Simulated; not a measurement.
The system is 1 ML Fe on Ir(001), 1 substrate layers, relaxed.

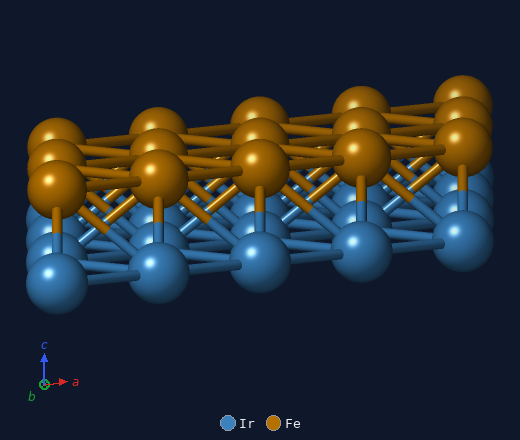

The structure (iridium blue, iron orange). 2×3×1 cells are drawn. Some periodic images of atoms are drawn too.

The cell holds 4 atoms: 2 Ir and 2 Fe. Cell: a = 5.418 Å, b = 3.831 Å, c = 15.779 Å, α = 90.0°, β = 90.0°, γ = 45.0°. Relaxed from a cell built as: pseudomorphic film on a typed substrate lattice, hard-sphere layer spacings, unrelaxed, 14 A of vacuum. Vacuum lies along c.

```
Ir Fe
1.0
     5.41814    0.00000    0.00000
     2.70907    2.70907    0.00000
     0.00000    0.00000   15.77940
Ir Fe
2 2
Direct
  0.00000 0.00000 0.44992
  0.50000 0.00000 0.44992
  0.00000 0.50000 0.55008
  0.50000 0.50000 0.55008
```

Level of theory: PBE; plane-wave spin-polarised DFT, collinear, PAW, self-consistent single point; PAW set soft_1. Run with cutoff 420 eV, 8×16×1 k-mesh, Fermi-Dirac occupations, smearing width 0.05 eV, initial order antiferro q=(1/2,1/2,0) +-, supercell matrix ([2, 0, 0], [1, 1, 0], [0, 0, 1]), start orbitals atoms, PAW set soft 1, starting moments 0 0 2.8 -2.8 μB. Functional: PBE.

Q: Predict the site moment.

Opposed moments of equal size cancel, so the cell has no net moment. Symmetry leaves 2 kinds of site among the 4 atoms, and equivalent atoms carry values of equal size. Of the site moment by atom, the largest in size is 2.78 μB, on Fe3.

Site moment by atom:

| atom | site moment (μB) |
| --- | --- |
| Ir1 | 0.00 |
| Ir2 | 0.00 |
| Fe3 | 2.78 |
| Fe4 | -2.78 |

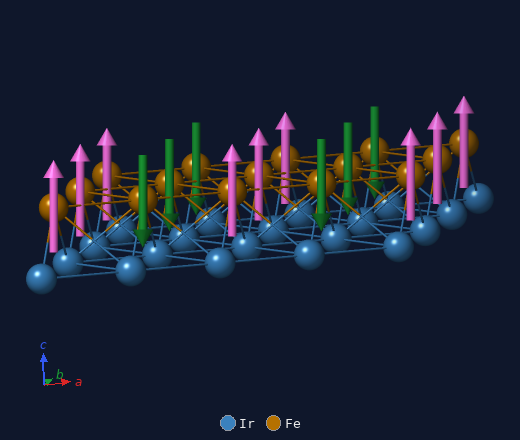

Site moment as arrows, the longest 2.78 μB. Up and down stand for the sign. Arrows give size and sign along the axis of quantisation, drawn up and down the page. The two directions have two colours. 2×3×1 cells are drawn.

[Logs and program files are shortened in this print: banners, set-up blocks, solver, clock and traceback lines can be left out without a mark of their own.]

Cost of the run (SCF, PBE, spin-polarised, FeIr, 4 atoms, k-mesh 8×16×1, cutoff 420 eV): 12 s of wall time on 4 threads of Arm Neoverse V1, shared host.

[Logs are printed without paths, hosts, clocks, repeated set-up lines and the standing remarks that a program may print on its own settings, such as how far it seeks lower states.]

[Hosts, paths, dates, database ids (printed as entryN), source tags and the programs' standing remarks are cut or masked in the printed files.]

[Where a cell is said to come from a database of computed structures, the database is the Materials Project.]
